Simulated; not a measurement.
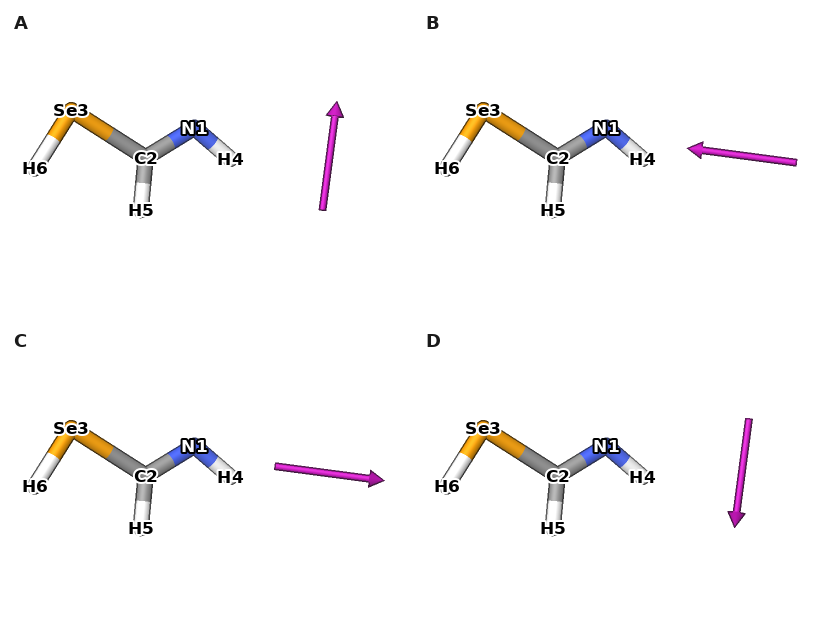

The same molecule four times, each with an arrow. The computed structure is the end point of a PBE0-D4/def2-TZVP optimisation. No frequency run is at hand to confirm it as a minimum. Properties computed with RKS PBE0-D4/def2-TZVP.

Question: Which arrow points along the dipole moment, from the negative to the positive end?

Answer: D. The dipole moment is 2.62 D; it points from the side of N1, Se3 to the side of H5 (the outermost atoms at the two ends).

Timing: the PBE0-D4/def2-TZVP run behind this (6 atoms in its input) needed 31 s of wall time on 2 threads of Arm Neoverse N1. The host was shared, and the program was a development build.
